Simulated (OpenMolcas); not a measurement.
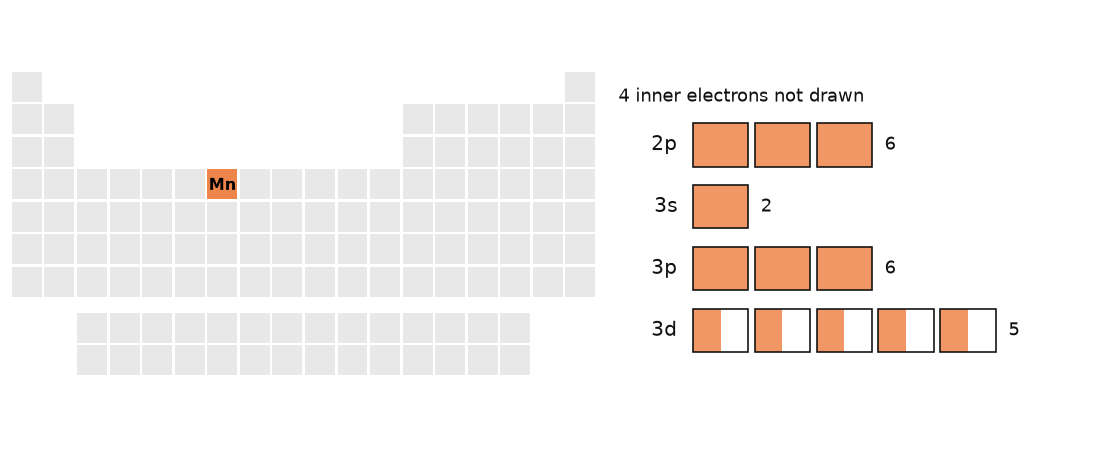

Left, the place of manganese in the periodic table; right, the outer shells of the leading configuration of the lowest level: a box for each of the 2l + 1 orbitals, shaded by the share of the shell that is filled, with the electron count at the right.

**Run report: Mn²⁺ complex, multiconfigurational calculation (part 1 of 2)**

Mn²⁺ with 6 ligands (F; octahedron, 2.014 Å), embedded in LiF by model potentials and point charges, whose field is part of the energies. Computed at this level: state-averaged CASSCF, active space 5 electrons in the shell 3d, basis ANO-RCC-VTZP on the metal and ANO-RCC-VDZP on the ligands, DKH2 scalar Hamiltonian, spin-orbit coupling by RASSI with atomic mean-field integrals (OpenMolcas).

**The input**
```
&GATEWAY
Basis set
Mn.ANO-RCC-VTZP.
Mn1 0.0 0.0 0.0 Angstrom
End of basis
Basis set
F.ANO-RCC-VDZP.
L1 2.014000 0.000000 0.000000 Angstrom
L2 0.000000 2.014000 0.000000 Angstrom
L3 0.000000 0.000000 2.014000 Angstrom
End of basis
Basis set
Li.EMB-AIMP.Seijo.0s.0s.ECP.LiF.
PseudoCharge
* 67 symmetry-unique lattice sites within 7.6 angstrom
End of basis
Basis set
F.EMB-AIMP.Seijo.0s.0s.ECP.LiF.
PseudoCharge
* 55 symmetry-unique lattice sites within 7.6 angstrom
End of basis
Symmetry
XYZ
AngMom=0.0 0.0 0.0
AMFI
RICD
XField
973 Angstrom 0
* Evjen-weighted lattice charges
&SEWARD
&RASSCF
FileOrb=start.orb
Symmetry=1
Spin=6
nActEl=5 0 0
Inactive=18 21
Ras2=5 0
CIRoot=1 1 1
SDav=1
CIMx=300
Iter=150 100
PrWF=0.3
OrbListing=Nothing
MaxOrb=0
LevShft=1.0
>>> COPY $Project.JobIph JOB001
&RASSCF
FileOrb=start.orb
Symmetry=1
Spin=4
nActEl=5 0 0
Inactive=18 21
Ras2=5 0
CIRoot=24 24 1
SDav=24
CIMx=300
Iter=150 100
PrWF=0.3
OrbListing=Nothing
MaxOrb=0
LevShft=1.0
>>> COPY $Project.JobIph JOB002
&RASSCF
FileOrb=start.orb
Symmetry=1
Spin=2
nActEl=5 0 0
Inactive=18 21
Ras2=5 0
CIRoot=75 75 1
SDav=75
CIMx=300
Iter=150 100
PrWF=0.3
OrbListing=Nothing
MaxOrb=0
LevShft=1.0
>>> COPY $Project.JobIph JOB003
&RASSI
NrOfJobIphs=3 1 24 75
1
1 2 3 4 5 6 7 8 9 10 11 12 13 14 15 16 17 18 19 20 21 22 23 24
1 2 3 4 5 6 7 8 9 10 11 12 13 14 15 16 17 18 19 20 21 22 23 24 25 26 27
28 29 30 31 32 33 34 35 36 37 38 39 40 41 42 43 44 45 46 47 48 49 50 51
52 53 54 55 56 57 58 59 60 61 62 63 64 65 66 67 68 69 70 71 72 73 74 75
IphNames
JOB001
JOB002
JOB003
EJob
SpinOrbit
DIPRint=1.0
SOCoupling=1000.0
Subsets=2
Property=9
'ANGMOM' 1 'ANGMOM' 2 'ANGMOM' 3 'MLTPL  1' 1 'MLTPL  1' 2 'MLTPL  1' 3
'AMFI' 1 'AMFI' 2 'AMFI' 3
SOProperty=3
'ANGMOM' 1 'ANGMOM' 2 'ANGMOM' 3
```

The file start.orb holds starting orbitals from an earlier step. A driver script formed the levels outside the program, from RASSI's spin-orbit matrix and the active-space energies, averaged over the components of each term or state.

Run as:
```bash
OMP_NUM_THREADS=1 MOLCAS_MEM=2457 MOLCAS_PROJECT=a pymolcas a.inp > a.log  # once for each step of the input, in one work folder
```

**The program's output (extracts)**
```
--- SEWARD ---
Basis set label: MN.ANO-RCC...6S5P3D2F1G.

      Electronic valence basis set:
      ------------------
      Associated Effective Charge  25.000000 au
      Associated Actual Charge     25.000000 au
      Nuclear Model: Point charge

      Shell  nPrim  nBasis  Cartesian Spherical Contaminant
         s      21       6        X
         p      15       5        X
         d      10       3                 X
         f       6       2                 X
         g       4       1                 X
                  Relativistic Douglas-Kroll-Hess integrals:
                    - DKH order of Hamiltonian: 2
                    - DKH order of Properties : 0
                  Atomic mean-field integrals
--- RASSCF ---
Wave function specifications:
      -----------------------------

      Number of closed shell electrons          78
      Number of electrons in active shells       5
      Max number of holes in RAS1 space          0
      Max nr of electrons in RAS3 space          0
      Number of inactive orbitals               39
      Number of active orbitals                  5
      Number of secondary orbitals              99
      Spin quantum number                      2.5
      State symmetry                             1
Orbital specifications:
      -----------------------

      Symmetry species                           1   2
                                                ag  au
      Frozen orbitals                            0   0
      Inactive orbitals                         18  21
      Active orbitals                            5   0
      RAS1 orbitals                              0   0
      RAS2 orbitals                              5   0
      RAS3 orbitals                              0   0
      Secondary orbitals                        49  50
      Deleted orbitals                           0   0
      Number of basis functions                 72  71
      Number of CSFs                             1
      Number of root(s) required                 1
      Iter CI   SX   CI       RASSCF       Energy    max ROT     max BLB   max BLB  Level Ln srch  Step   QN
          iter iter root      energy       change     param      element    value   shift minimum  type update
 Nr of preliminary CI iterations:   1
      Total energies have been shifted. Add                -1000.00 au
        1   1   13    1  -757.03388720    0.00E+00  -6.25E-02    8  45 2 -3.00E-01*  0.78   0.00    SX    NO
        2   1   13    1  -757.57320931   -5.39E-01* -3.71E-02   21  24 2  8.10E-02*  0.52   0.00    SX    NO
        3   1   12    1  -757.61619325   -4.30E-02*  1.05E-02   21  24 2  3.50E-02*  0.54   0.00    SX    NO
        4   1   12    1  -757.62225144   -6.06E-03* -5.67E-03   21  24 2  1.90E-02*  0.55   0.00    SX    NO
        5   1   11    1  -757.62355568   -1.30E-03*  5.38E-03   21  24 2  9.91E-03*  0.55   1.98    LS   YES
        6   1   10    1  -757.62397680   -4.21E-04*  7.43E-04    6  34 2 -2.94E-03*  0.55   1.03    QN   YES
        7   1   10    1  -757.62402656   -4.98E-05*  5.08E-04    6  47 1 -8.24E-04*  0.55   1.36    QN   YES
        8   1    8    1  -757.62403636   -9.80E-06* -9.93E-05   18  33 1 -1.97E-04*  0.55   1.04    QN   YES
        9   1    8    1  -757.62403667   -3.01E-07*  2.93E-05    6  34 2  1.60E-04*  0.55   1.19    QN   YES
       10   1    6    1  -757.62403673   -6.07E-08* -6.14E-06   11  34 2  1.61E-05   0.55   1.07    QN   YES
       11   1    5    1  -757.62403673   -2.99E-09  -2.49E-06    3  45 1  5.42E-06   0.55   1.23    QN   YES
      Convergence after 11 iterations
       12   1    5    1  -757.62403673   -1.91E-10  -2.49E-06    4  32 2 -1.24E-06   0.55   1.23    QN   YES
      Natural orbitals and occupation numbers for root  1
      sym 1:   1.000000   1.000000   1.000000   1.000000   1.000000
::    RASSCF root number  1 Total energy:  -1757.62403673
--- RASSCF ---
Wave function specifications:
      -----------------------------

      Number of closed shell electrons          78
      Number of electrons in active shells       5
      Max number of holes in RAS1 space          0
      Max nr of electrons in RAS3 space          0
      Number of inactive orbitals               39
      Number of active orbitals                  5
      Number of secondary orbitals              99
      Spin quantum number                      1.5
      State symmetry                             1
Orbital specifications:
      -----------------------

      Symmetry species                           1   2
                                                ag  au
      Frozen orbitals                            0   0
      Inactive orbitals                         18  21
      Active orbitals                            5   0
      RAS1 orbitals                              0   0
      RAS2 orbitals                              5   0
      RAS3 orbitals                              0   0
      Secondary orbitals                        49  50
      Deleted orbitals                           0   0
      Number of basis functions                 72  71
      Number of CSFs                            24
      Number of root(s) required                24
      Iter CI   SX   CI       RASSCF       Energy    max ROT     max BLB   max BLB  Level Ln srch  Step   QN
          iter iter root      energy       change     param      element    value   shift minimum  type update
 Nr of preliminary CI iterations:   1
      Total energies have been shifted. Add                -1000.00 au
        1   1   11    0  -757.44143355    0.00E+00  -1.33E-02   21  27 1 -2.24E-02*  0.53   0.00    SX    NO
        2   1   11    0  -757.44330728   -1.87E-03* -5.98E-03    7  34 2 -1.64E-02*  0.51   0.00    SX    NO
        3   1   10    0  -757.44357176   -2.64E-04* -2.31E-03   19  25 1 -4.02E-03*  0.52   0.00    SX    NO
        4   1    9    0  -757.44361438   -4.26E-05*  1.03E-03    7  34 2 -3.22E-03*  0.51   0.00    SX    NO
        5   1    9    0  -757.44362214   -7.76E-06*  3.79E-04    8  33 2  8.74E-04*  0.51   0.83    QN   YES
        6   1    7    0  -757.44362398   -1.84E-06*  1.28E-04   19  25 1 -1.68E-04*  0.51   1.28    QN   YES
        7   1    7    0  -757.44362410   -1.21E-07*  1.77E-05   10  24 1  4.39E-05   0.51   1.13    QN   YES
        8   1    6    0  -757.44362411   -7.23E-09  -1.41E-05   10  24 1  2.11E-05   0.51   1.63    QN   YES
      Convergence after  8 iterations
        9   1    6    0  -757.44362411   -2.03E-09  -1.41E-05   22  28 1  2.21E-06   0.51   1.63    QN   YES
      Natural orbitals and occupation numbers for root  1
      sym 1:   1.940378   1.000020   1.000539   0.999441   0.059621
      Natural orbitals and occupation numbers for root  2
      sym 1:   1.000578   1.000024   1.940375   0.059624   0.999399
      Natural orbitals and occupation numbers for root  3
      sym 1:   1.000010   1.940388   1.000381   0.999610   0.059611
::    RASSCF root number  1 Total energy:  -1757.51928265
::    RASSCF root number  2 Total energy:  -1757.51928265
::    RASSCF root number  3 Total energy:  -1757.51928265
::    RASSCF root number  4 Total energy:  -1757.49545150
::    RASSCF root number  5 Total energy:  -1757.49545150
::    RASSCF root number  6 Total energy:  -1757.49545150
::    RASSCF root number  7 Total energy:  -1757.48172022
::    RASSCF root number  8 Total energy:  -1757.48172022
::    RASSCF root number  9 Total energy:  -1757.48125955
::    RASSCF root number 10 Total energy:  -1757.46087968
::    RASSCF root number 11 Total energy:  -1757.46087968
::    RASSCF root number 12 Total energy:  -1757.46087968
::    RASSCF root number 13 Total energy:  -1757.44589878
::    RASSCF root number 14 Total energy:  -1757.44589878
::    RASSCF root number 15 Total energy:  -1757.42854187
::    RASSCF root number 16 Total energy:  -1757.42854187
::    RASSCF root number 17 Total energy:  -1757.42854187
::    RASSCF root number 18 Total energy:  -1757.38107446
::    RASSCF root number 19 Total energy:  -1757.38107446
::    RASSCF root number 20 Total energy:  -1757.38107446
::    RASSCF root number 21 Total energy:  -1757.38001352
::    RASSCF root number 22 Total energy:  -1757.35825908
::    RASSCF root number 23 Total energy:  -1757.35825908
::    RASSCF root number 24 Total energy:  -1757.35825908
--- RASSCF ---
Wave function specifications:
      -----------------------------

      Number of closed shell electrons          78
      Number of electrons in active shells       5
      Max number of holes in RAS1 space          0
      Max nr of electrons in RAS3 space          0
      Number of inactive orbitals               39
      Number of active orbitals                  5
      Number of secondary orbitals              99
      Spin quantum number                      0.5
      State symmetry                             1
Orbital specifications:
      -----------------------

      Symmetry species                           1   2
                                                ag  au
      Frozen orbitals                            0   0
      Inactive orbitals                         18  21
      Active orbitals                            5   0
      RAS1 orbitals                              0   0
      RAS2 orbitals                              5   0
      RAS3 orbitals                              0   0
      Secondary orbitals                        49  50
      Deleted orbitals                           0   0
      Number of basis functions                 72  71
      Number of CSFs                            75
      Number of root(s) required                75
      Iter CI   SX   CI       RASSCF       Energy    max ROT     max BLB   max BLB  Level Ln srch  Step   QN
          iter iter root      energy       change     param      element    value   shift minimum  type update
 Nr of preliminary CI iterations:   1
      Total energies have been shifted. Add                -1000.00 au
        1   1   11    0  -757.33673266    0.00E+00  -6.30E-03   20  26 1 -9.88E-03*  0.50   0.00    SX    NO
        2   1   10    0  -757.33745686   -7.24E-04* -3.26E-03    9  34 2 -9.68E-03*  0.49   0.00    SX    NO
        3   1   10    0  -757.33756657   -1.10E-04*  1.19E-03   20  26 1 -2.04E-03*  0.50   0.00    SX    NO
        4   1    9    0  -757.33758550   -1.89E-05* -6.13E-04    9  34 2 -2.09E-03*  0.49   0.00    SX    NO
        5   1    9    0  -757.33758916   -3.66E-06*  2.09E-04    8  33 2  6.58E-04*  0.50   0.82    QN   YES
        6   1    7    0  -757.33759010   -9.32E-07*  8.26E-05   20  26 1 -9.05E-05   0.50   1.29    QN   YES
        7   1    6    0  -757.33759015   -5.26E-08* -7.59E-06   10  24 1  2.00E-05   0.50   1.19    QN   YES
        8   1    5    0  -757.33759015   -2.19E-09  -6.89E-06   10  24 1  1.05E-05   0.50   1.91    QN   YES
      Convergence after  8 iterations
        9   1    5    0  -757.33759015   -6.79E-10  -6.89E-06   10  24 1  1.50E-06   0.50   1.91    QN   YES
      Natural orbitals and occupation numbers for root  1
      sym 1:   0.132620   1.068612   1.881275   0.037597   1.879897
      Natural orbitals and occupation numbers for root  2
      sym 1:   1.019525   1.914761   0.078094   0.057964   1.929656
      Natural orbitals and occupation numbers for root  3
      sym 1:   1.913643   0.057581   1.928921   0.079204   1.020651
::    RASSCF root number  1 Total energy:  -1757.48779122
::    RASSCF root number  2 Total energy:  -1757.48779122
::    RASSCF root number  3 Total energy:  -1757.48779122
::    RASSCF root number  4 Total energy:  -1757.45623530
::    RASSCF root number  5 Total energy:  -1757.45319891
::    RASSCF root number  6 Total energy:  -1757.45319891
::    RASSCF root number  7 Total energy:  -1757.45319891
::    RASSCF root number  8 Total energy:  -1757.44741372
::    RASSCF root number  9 Total energy:  -1757.44741372
::    RASSCF root number 10 Total energy:  -1757.44741372
::    RASSCF root number 11 Total energy:  -1757.43920494
::    RASSCF root number 12 Total energy:  -1757.43920494
::    RASSCF root number 13 Total energy:  -1757.42224738
::    RASSCF root number 14 Total energy:  -1757.41314166
::    RASSCF root number 15 Total energy:  -1757.41314166
::    RASSCF root number 16 Total energy:  -1757.41158015
::    RASSCF root number 17 Total energy:  -1757.41158015
::    RASSCF root number 18 Total energy:  -1757.41158015
::    RASSCF root number 19 Total energy:  -1757.41142798
::    RASSCF root number 20 Total energy:  -1757.41142798
::    RASSCF root number 21 Total energy:  -1757.41142798
::    RASSCF root number 22 Total energy:  -1757.39166753
::    RASSCF root number 23 Total energy:  -1757.39166753
::    RASSCF root number 24 Total energy:  -1757.39166753
::    RASSCF root number 25 Total energy:  -1757.37996695
::    RASSCF root number 26 Total energy:  -1757.37915579
::    RASSCF root number 27 Total energy:  -1757.37915579
::    RASSCF root number 28 Total energy:  -1757.37915579
::    RASSCF root number 29 Total energy:  -1757.37634675
::    RASSCF root number 30 Total energy:  -1757.37634675
```

(Continued in part 2.) Outcome of the run: converged.

The OpenMolcas run behind this (19 atoms in its input) took 46 s (wall time) on one thread of Arm Neoverse V1. The host was shared with other jobs.
